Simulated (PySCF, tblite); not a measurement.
# C3H14GeO2Si2: geometry, infrared bands and NMR shifts

What infrared bands and NMR shifts should C3H14GeO2Si2 (`C[SiH2][Si@@H](O)CO[CH2][GeH3]`) show?

Computed with tblite 0.8.0 and PySCF 2.14.0, with density-fitted response routines of our own, on a single molecule in the gas phase. Atoms count from 0, in the outputs and in this text.

### Step 1. The molecule as given

22 atoms, charge 0, multiplicity 1; geometry from: force field or distance geometry start.

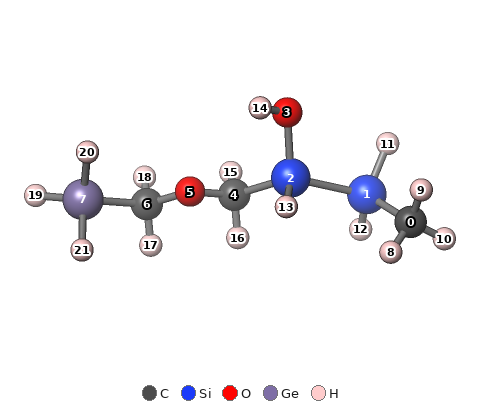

The starting geometry (carbon dark grey, silicon blue, oxygen red, germanium purple, hydrogen pink), atoms numbered.

### Step 2. Optimising the geometry with GFN2-xTB

The job: settings as JSON, then the geometry in Å.

```
{"job": {"kind": "relax", "xc": "GFN2-xTB", "basis": "xTB"}, "charge": 0, "multiplicity": 1}
C     -4.153500     0.717900    -0.103500
Si    -2.949600    -0.709100    -0.197000
Si    -1.015600     0.015500     0.681000
O     -0.882300    -0.599500     2.279700
C      0.470400    -0.572600    -0.256300
O      1.579000     0.109100     0.223400
C      2.711500    -0.301400    -0.454800
Ge     4.315500     0.617100     0.192000
H     -3.690200     1.635200    -0.472200
H     -4.427700     0.844000     0.955100
H     -5.014000     0.458300    -0.740800
H     -3.425100    -1.817700     0.680400
H     -2.774100    -1.187800    -1.556500
H     -0.976100     1.476400     0.707300
H     -0.209400    -0.019000     2.752400
H      0.612400    -1.652800    -0.248400
H      0.351600    -0.202100    -1.320100
H      2.588200    -0.019400    -1.521600
H      2.827000    -1.397800    -0.317500
H      5.578800    -0.179400    -0.225300
H      4.204400     0.783500     1.736400
H      4.268300     2.020900    -0.472000
```

Started as:

```bash
$ OMP_NUM_THREADS=1 python probes_run.py task.json out
```

The driver reads the jobs from task.json and runs them one after another.

Log:

```text
step      E/eV     max force
  0    -736.25647    2.686
  1    -736.54372    1.138
  2    -736.65279    0.916
  3    -736.70973    0.853
  4    -736.79349    0.412
  5    -736.81184    0.350
  6    -736.86095    0.311
  7    -736.87862    0.391
  8    -736.90391    0.393
  9    -736.91671    0.292
 10    -736.92565    0.210
 11    -736.93183    0.174
 12    -736.93745    0.171
 13    -736.94267    0.168
 14    -736.94754    0.143
 15    -736.95135    0.143
 16    -736.95393    0.116
 17    -736.95609    0.118
 18    -736.95829    0.118
 19    -736.96047    0.106
 20    -736.96233    0.085
 21    -736.96388    0.083
 22    -736.96540    0.104
 23    -736.96735    0.132
 24    -736.96979    0.160
 25    -736.97266    0.156
 26    -736.97555    0.142
 27    -736.97815    0.112
 28    -736.98024    0.089
 29    -736.98211    0.102
 30    -736.98363    0.092
 31    -736.98497    0.090
 32    -736.98625    0.095
 33    -736.98767    0.079
 34    -736.98910    0.080
 35    -736.99046    0.068
 36    -736.99153    0.062
 37    -736.99247    0.062
 38    -736.99340    0.088
 39    -736.99433    0.091
 40    -736.99509    0.067
 41    -736.99565    0.059
 42    -736.99620    0.059
 43    -736.99685    0.066
 44    -736.99748    0.050
 45    -736.99788    0.041
 46    -736.99811    0.030
 47    -736.99830    0.035
 48    -736.99856    0.046
 49    -736.99892    0.054
 50    -736.99937    0.067
 51    -736.99987    0.058
 52    -737.00039    0.055
 53    -737.00089    0.043
 54    -737.00135    0.042
 55    -737.00180    0.064
 56    -737.00237    0.063
 57    -737.00309    0.066
 58    -737.00387    0.060
 59    -737.00466    0.062
 60    -737.00555    0.075
 61    -737.00667    0.076
 62    -737.00793    0.082
 63    -737.00896    0.066
 64    -737.00947    0.041
 65    -737.00981    0.047
 66    -737.01023    0.057
 67    -737.01122    0.064
 68    -737.01197    0.065
 69    -737.01268    0.059
 70    -737.01328    0.059
 71    -737.01391    0.059
 72    -737.01445    0.042
 73    -737.01485    0.040
 74    -737.01518    0.031
 75    -737.01545    0.035
 76    -737.01565    0.029
 77    -737.01582    0.024
 78    -737.01602    0.024
 79    -737.01624    0.034
 80    -737.01654    0.041
 81    -737.01681    0.031
 82    -737.01699    0.036
 83    -737.01713    0.039
 84    -737.01727    0.036
 85    -737.01743    0.030
 86    -737.01759    0.028
 87    -737.01774    0.026
 88    -737.01790    0.028
 89    -737.01809    0.031
 90    -737.01830    0.033
 91    -737.01852    0.034
 92    -737.01877    0.042
 93    -737.01912    0.049
 94    -737.01959    0.057
 95    -737.02001    0.039
 96    -737.02026    0.024
 97    -737.02041    0.030
 98    -737.02057    0.038
 99    -737.02084    0.043
100    -737.02132    0.045
101    -737.02173    0.034
102    -737.02197    0.028
103    -737.02217    0.025
104    -737.02237    0.027
105    -737.02258    0.032
106    -737.02275    0.026
107    -737.02290    0.029
108    -737.02306    0.025
109    -737.02332    0.032
110    -737.02363    0.040
111    -737.02389    0.031
112    -737.02406    0.029
113    -737.02421    0.030
114    -737.02443    0.045
115    -737.02476    0.065
116    -737.02516    0.062
117    -737.02549    0.034
118    -737.02569    0.026
119    -737.02582    0.025
120    -737.02593    0.031
121    -737.02607    0.028
122    -737.02622    0.028
123    -737.02635    0.027
124    -737.02650    0.036
125    -737.02667    0.039
126    -737.02690    0.032
127    -737.02714    0.028
128    -737.02733    0.021
129    -737.02746    0.026
130    -737.02758    0.028
131    -737.02774    0.031
132    -737.02795    0.028
133    -737.02817    0.029
134    -737.02834    0.030
135    -737.02847    0.033
136    -737.02859    0.032
137    -737.02872    0.025
138    -737.02886    0.027
139    -737.02902    0.033
140    -737.02913    0.037
141    -737.02926    0.029
142    -737.02938    0.026
143    -737.02950    0.023
144    -737.02962    0.025
145    -737.02974    0.024
146    -737.02987    0.024
147    -737.02998    0.024
148    -737.03007    0.026
149    -737.03016    0.019
150    -737.03025    0.020
151    -737.03034    0.024
152    -737.03042    0.019
153    -737.03050    0.027
154    -737.03060    0.031
155    -737.03075    0.037
156    -737.03091    0.035
157    -737.03110    0.032
158    -737.03129    0.031
159    -737.03147    0.036
160    -737.03165    0.037
161    -737.03186    0.033
162    -737.03206    0.031
163    -737.03223    0.034
164    -737.03237    0.039
165    -737.03250    0.040
166    -737.03264    0.034
167    -737.03279    0.029
168    -737.03292    0.024
169    -737.03301    0.022
170    -737.03309    0.022
171    -737.03318    0.021
172    -737.03326    0.020
173    -737.03334    0.022
174    -737.03344    0.022
175    -737.03355    0.026
176    -737.03368    0.030
177    -737.03383    0.034
178    -737.03399    0.034
179    -737.03412    0.027
180    -737.03423    0.021
181    -737.03433    0.025
182    -737.03445    0.031
183    -737.03458    0.037
184    -737.03471    0.028
185    -737.03483    0.029
186    -737.03495    0.031
187    -737.03507    0.031
188    -737.03520    0.029
189    -737.03529    0.020
190    -737.03534    0.016
191    -737.03537    0.016
192    -737.03541    0.017
193    -737.03546    0.017
194    -737.03551    0.016
195    -737.03554    0.014
196    -737.03558    0.017
197    -737.03561    0.014
198    -737.03564    0.013
199    -737.03568    0.009
```

Step by step: (not every step is listed)

```csv
step,energy from step 0 (eV),largest force (eV/Å)
0,0.0000,2.6857
1,-0.2872,1.1376
2,-0.3963,0.9157
3,-0.4533,0.8530
4,-0.5370,0.4119
5,-0.5554,0.3498
6,-0.6045,0.3114
7,-0.6221,0.3906
8,-0.6474,0.3933
26,-0.7191,0.1420
44,-0.7410,0.0501
62,-0.7515,0.0817
80,-0.7601,0.0412
98,-0.7641,0.0384
116,-0.7687,0.0619
134,-0.7719,0.0299
152,-0.7740,0.0195
170,-0.7766,0.0217
188,-0.7787,0.0294
194,-0.7790,0.0163
195,-0.7791,0.0139
196,-0.7791,0.0167
197,-0.7791,0.0144
198,-0.7792,0.0129
199,-0.7792,0.0091
```

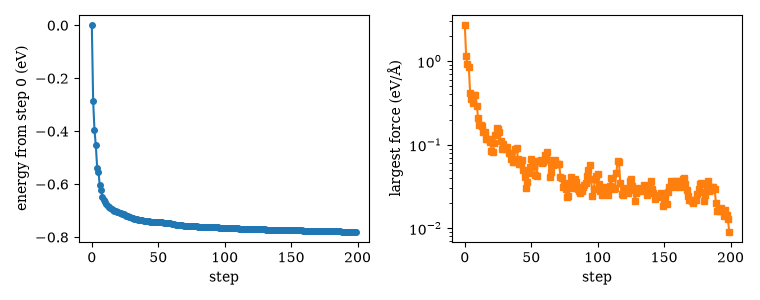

Energy and largest force along the relaxation.

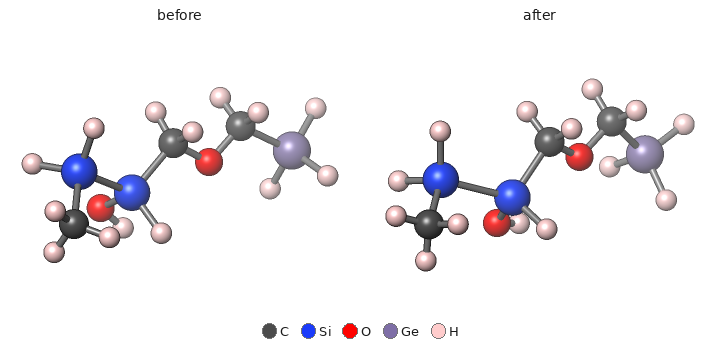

The geometry before (left) and after (right).

Close pairs (by a distance rule), those that changed most:

```csv
bond,before (Å),after (Å),change (Å)
Si2–O3,1.718,1.627,-0.091
Si2–C4,1.853,1.918,+0.066
Ge7–H20,1.557,1.493,-0.064
Ge7–H21,1.554,1.491,-0.063
Si1–Si2,2.244,2.306,+0.062
Ge7–H19,1.551,1.497,-0.054
O3–H14,1.007,0.956,-0.050
C4–H16,1.133,1.097,-0.036
```

The final coordinates are the input of the step that follows.

### Step 3. Harmonic vibrations with GFN2-xTB

The job: settings as JSON, then the geometry in Å.

```
{"job": {"kind": "ir", "xc": "GFN2-xTB", "basis": "xTB"}, "charge": 0, "multiplicity": 1}
C     -4.391216     0.517547    -0.008236
Si    -2.958661    -0.723618     0.123503
Si    -0.958095     0.400429     0.353312
O     -0.578743     0.248663     1.928028
C      0.483531    -0.381139    -0.642366
O      1.662044     0.042499     0.022955
C      2.859889    -0.375503    -0.589079
Ge     4.239664     0.340693     0.622310
H     -4.252680     1.196524    -0.844638
H     -4.471223     1.120223     0.891963
H     -5.342314     0.013788    -0.149838
H     -3.275832    -1.632082     1.236517
H     -3.003449    -1.571963    -1.083376
H     -0.915777     1.831798    -0.003473
H      0.331498     0.349377     2.203530
H      0.444394    -1.479927    -0.656641
H      0.506674    -0.049339    -1.687699
H      2.939164     0.026469    -1.608626
H      2.895315    -1.471096    -0.669576
H      5.630984     0.092246     0.128633
H      4.098469    -0.285872     1.969966
H      4.045952     1.809666     0.784618
```

Log:

```text
mode    cm-1     km/mol
  1     -14.1      0.53
  2      20.0      0.52
  3      44.4      0.79
  4      65.7      0.31
  5      86.7      0.15
  6     107.6      2.48
  7     124.7      2.03
  8     129.8      0.82
  9     134.8      0.83
 10     157.5      5.18
 11     202.3      2.25
 12     263.4     22.61
 13     300.8      1.87
 14     367.6    105.64
 15     402.7     37.01
 16     461.8      7.39
 17     466.7     42.32
 18     503.2     78.92
 19     559.7      0.58
 20     622.5    568.43
 21     642.1     35.40
 22     680.6      8.32
 23     689.6     51.78
 24     750.4     70.77
 25     755.1     44.72
 26     764.5    412.72
 27     783.5     33.13
 28     804.8     84.07
 29     814.4    180.63
 30     818.0     31.23
 31     823.6    369.96
 32     833.4    174.58
 33     848.2     54.52
 34     864.7     78.16
 35     897.4    138.43
 36    1007.6     45.78
 37    1070.9     56.58
 38    1176.1     14.84
 39    1205.9     26.59
 40    1241.7      4.72
 41    1301.4      3.47
 42    1369.5      7.21
 43    1474.5      5.95
 44    1488.8      0.02
 45    1491.9      0.68
 46    1500.7      5.07
 47    1992.2    167.30
 48    2078.0    462.89
 49    2099.9    370.04
 50    2129.5    283.19
 51    2148.4    405.54
 52    2190.8    300.00
 53    2835.4     73.07
 54    2851.3     84.24
 55    2870.9     49.64
 56    2898.2     56.97
 57    3035.7     34.08
 58    3037.8     23.04
 59    3045.4     15.08
 60    3615.5     18.26
```

Which atoms move in the most intense modes:

```csv
cm⁻¹,km/mol,atoms
622,568.4,"H13 47 %, H12 17 %, H11 15 %"
764,412.7,"H19 31 %, H21 31 %, H20 29 %"
824,370.0,"H14 66 %, O3 13 %"
2078,462.9,"H20 52 %, H19 40 %"
2100,370.0,"H21 73 %, H20 22 %"
2130,283.2,H13 94 %
2148,405.5,H12 92 %
2191,300.0,H11 92 %
```

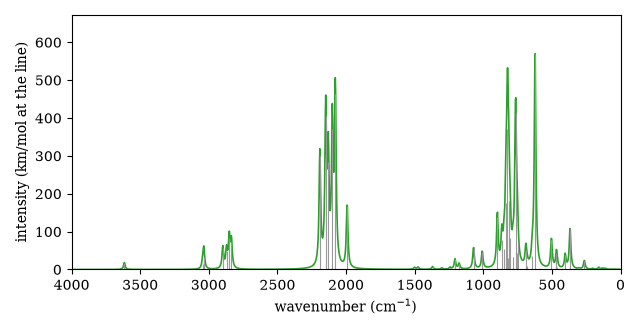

The infrared spectrum from these modes, unscaled. Lines are broadened to a width of 14 cm⁻¹ (Lorentzian).

### Step 4. Shielding tensors: PBE0/pcSseg-1

Same as in step 3 but for these lines:

```diff
@@ -1,2 +1,2 @@
-{"job": {"kind": "ir", "xc": "GFN2-xTB", "basis": "xTB"}, "charge": 0, "multiplicity": 1}
+{"job": {"kind": "nmr", "xc": "PBE0", "basis": "pcSseg-1"}, "charge": 0, "multiplicity": 1}
 C     -4.391216     0.517547    -0.008236
```

Method: GIAO PBE0/pcSseg-1 NMR shielding, non-relativistic, gas phase.

Log:

```text
coarse grid: 80752 points
cycle   1  E = -2927.9166836995  dE = -7.152e-02  |g| = 1.209e+00  |ddm| = 4.157e+00
cycle   2  E = -2927.7041575814  dE =  2.125e-01  |g| = 1.573e+00  |ddm| = 2.269e+00
cycle   3  E = -2928.0923148452  dE = -3.882e-01  |g| = 2.214e-01  |ddm| = 1.712e+00
cycle   4  E = -2928.1000429584  dE = -7.728e-03  |g| = 6.960e-02  |ddm| = 2.004e-01
cycle   5  E = -2928.1006179892  dE = -5.750e-04  |g| = 8.934e-03  |ddm| = 4.691e-02
cycle   6  E = -2928.1006325223  dE = -1.453e-05  |g| = 2.611e-03  |ddm| = 9.254e-03
cycle   7  E = -2928.1006336078  dE = -1.085e-06  |g| = 1.033e-03  |ddm| = 2.334e-03
final grid: 168144 points
cycle   8  E = -2928.1007323081  dE =  1.578e-07  |g| = 1.523e-03  |ddm| = 2.372e-03
cycle   9  E = -2928.1007317429  dE =  5.652e-07  |g| = 2.377e-03  |ddm| = 2.640e-03
cycle  10  E = -2928.1007327048  dE = -9.619e-07  |g| = 8.224e-05  |ddm| = 1.636e-03
cycle  11  E = -2928.1007327063  dE = -1.462e-09  |g| = 1.264e-05  |ddm| = 8.538e-05
cycle  12  E = -2928.1007327063  dE = -3.274e-11  |g| = 3.520e-06  |ddm| = 1.418e-05
converged SCF energy = -2928.1007327063

GIAO shielding tensors (ppm)
atom      isotropic    diamagn.    paramagn.     s11        s22        s33       span
  0 C      196.833     250.751     -53.918    190.857    199.427    200.214      9.357
  1 Si     431.445     881.994    -450.549    405.216    419.111    470.007     64.792
  2 Si     357.888     881.616    -523.728    312.004    353.766    407.894     95.890
  3 O      330.683     391.504     -60.821    287.556    336.999    367.495     79.938
  4 C      115.395     256.206    -140.812     76.573     95.439    174.172     97.598
  5 O      326.241     403.093     -76.852    303.063    327.480    348.181     45.118
  6 C      120.386     247.711    -127.325     77.637     95.736    187.786    110.149
  7 Ge    1572.527    2753.390   -1180.863   1493.956   1540.642   1682.982    189.026
  8 H       31.737      30.682       1.055     26.874     29.512     38.825     11.951
  9 H       31.447      29.381       2.066     26.629     29.287     38.426     11.797
 10 H       31.371      25.837       5.535     26.235     28.116     39.763     13.528
 11 H       27.665      30.865      -3.200     24.137     26.316     32.541      8.404
 12 H       28.081      31.500      -3.418     24.343     27.224     32.677      8.334
 13 H       26.221      31.914      -5.694     23.395     24.683     30.584      7.189
 14 H       30.081      34.912      -4.831     19.194     27.064     43.985     24.792
 15 H       28.354      35.271      -6.916     24.052     27.035     33.976      9.924
 16 H       28.725      35.019      -6.294     25.488     27.573     33.114      7.626
 17 H       27.999      30.285      -2.286     23.662     27.699     32.635      8.973
 18 H       28.097      30.457      -2.360     23.720     27.950     32.622      8.902
 19 H       28.103      27.227       0.876     21.521     22.253     40.534     19.013
 20 H       28.215      28.828      -0.613     21.647     23.815     39.183     17.536
 21 H       28.198      28.824      -0.626     21.568     23.742     39.283     17.715
```

It took 54 s on 1 thread of Arm Neoverse V2, shared host; peak memory 1.2 GiB.

The references, computed at this level on geometries of the same kind, shield at (ppm): 1H TMS 31.72, 13C TMS 186.9, 29Si TMS 349.2, 17O H2O 336.1, 73Ge GeMe4 1331. Their shielding less the atom's gives the shift. The references are single molecules in the gas phase, so shifts against H2O, NH3, PH3, H3PO4 or CFCl3 are not on the usual liquid scales and can be off by tens of ppm. Atoms listed in one row are averaged.

```csv
atoms,environment,σ (ppm),δ (ppm)
C4,sp3 CH2 bonded to O and Si,115.4,71.5
C6,sp3 CH2 bonded to Ge and O,120.4,66.5
C0,methyl carbon bonded to Si,196.8,-9.9
H13,"hydrogen on a silicon bonded to C, O, Si",26.22,5.50
H11,"hydrogen on a silicon bonded to C, Si",27.66,4.05
H17,hydrogen on an sp3 CH2 bonded to Ge and O,28.00,3.72
H12,"hydrogen on a silicon bonded to C, Si",28.08,3.64
H18,hydrogen on an sp3 CH2 bonded to Ge and O,28.10,3.62
"H19, H20, H21",hydrogen on a germanium bonded to C,28.17,3.55
H15,hydrogen on an sp3 CH2 bonded to O and Si,28.35,3.36
H16,hydrogen on an sp3 CH2 bonded to O and Si,28.72,2.99
H14,hydrogen on an oxygen bonded to Si,30.08,1.64
"H8, H9, H10",hydrogen on a methyl carbon bonded to Si,31.52,0.20
Si2,"silicon bonded to C, O, Si, H",357.9,-8.7
Si1,"silicon bonded to C, Si, 2 H",431.4,-82.3
O5,ether oxygen,326.2,9.8
O3,"oxygen bonded to Si, H",330.7,5.4
Ge7,"germanium bonded to C, 3 H",1573,-242
```

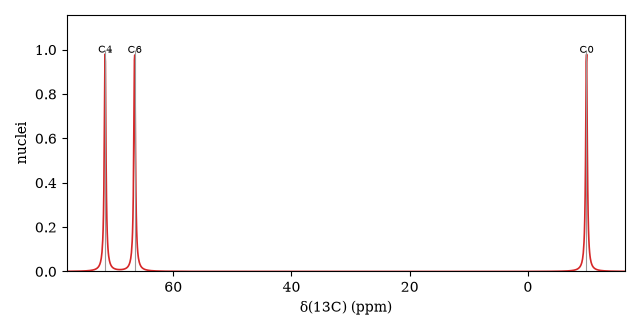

13C lines at the computed shifts, without couplings. Lines are broadened to a width of 0.33 ppm (Lorentzian).

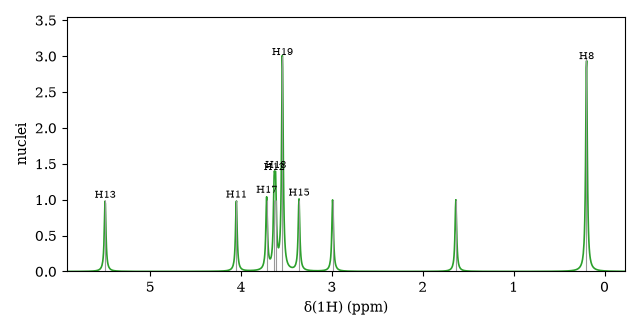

1H lines at the computed shifts, without couplings. Lines are broadened to a width of 0.02 ppm (Lorentzian).

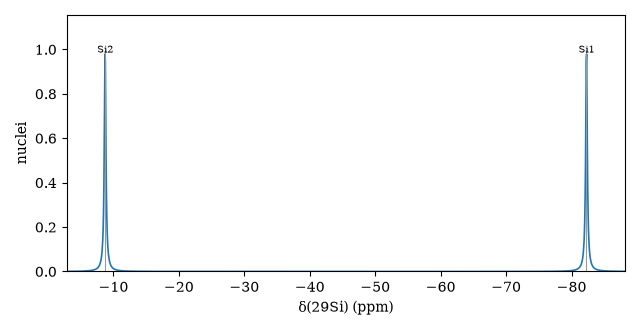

29Si lines at the computed shifts, without couplings. Lines are broadened to a width of 0.29 ppm (Lorentzian).

Charges from the same density, by scheme (e):

```csv
atoms,Mulliken,IAO,Hirshfeld,ESP fit
C0,-0.62,-0.70,-0.21,-0.55
Si1,0.25,0.43,0.25,0.52
Si2,0.79,0.89,0.33,0.52
O3,-0.56,-0.80,-0.31,-0.69
C4,-0.26,-0.35,-0.10,-0.50
O5,-0.56,-0.40,-0.14,-0.06
C6,-0.20,-0.29,-0.08,-0.23
Ge7,0.27,0.50,0.30,0.28
```

IAO charges:

C0 -0.70; Si1 0.43; Si2 0.89; O3 -0.80; C4 -0.35; O5 -0.40; C6 -0.29; Ge7 0.50; H8 0.15; H9 0.16; H10 0.16; H11 -0.10; H12 -0.11; H13 -0.15; H14 0.37; H15 0.12; H16 0.13; H17 0.13; H18 0.13; H19 -0.10; H20 -0.09; H21 -0.09

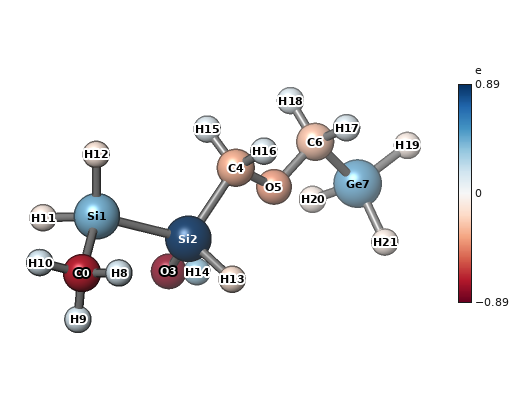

IAO charges, as colours on the atoms.

Mayer bond orders: C0–Si1 0.95, Si1–Si2 0.89, Si2–O3 1.04, Si2–C4 0.84, C4–O5 0.87, O5–C6 0.88, C6–Ge7 0.90.

### Step 5. Outcome

```
                                                              quantity                                                           value
                             strongest single infrared mode (GFN2-xTB)                                            622 cm⁻¹, 568 km/mol
                                          zero-point energy (GFN2-xTB)                                                   97.1 kcal/mol
                                13C shifts against TMS (PBE0/pcSseg-1)                                            71.5, 66.5, -9.9 ppm
1H shifts against TMS (PBE0/pcSseg-1, means over atoms taken as alike)  5.50, 4.05, 3.72, 3.64, 3.62, 3.55, 3.36, 2.99, 1.64, 0.20 ppm
                               29Si shifts against TMS (PBE0/pcSseg-1)                                                 -8.7, -82.3 ppm
                                17O shifts against H2O (PBE0/pcSseg-1)                                                    9.8, 5.4 ppm
                             73Ge shifts against GeMe4 (PBE0/pcSseg-1)                                                        -242 ppm
```

What this shows: The optimisation took 199 steps and gained 0.779 eV; among the close pairs (by a distance rule), Si2–O3 changed most, from 1.718 to 1.627 Å. The lowest mode is slightly imaginary (14i cm⁻¹), a soft motion within the noise of the Hessian, so the minimum is not strictly shown. The strongest single mode, at 622 cm⁻¹, has its largest shares on H13, H12 and H11 (the list is cut at 3 atoms). GFN2-xTB is a fitted tight-binding method: band positions and strengths are rough. Its intensities can rank the bands wrongly. At PBE0/pcSseg-1: The widest tensor belongs to Ge7: span 189 ppm, with a paramagnetic part of -1181 ppm. Spin-orbit coupling is left out, which matters for shieldings and couplings at and beside the heavy atoms.
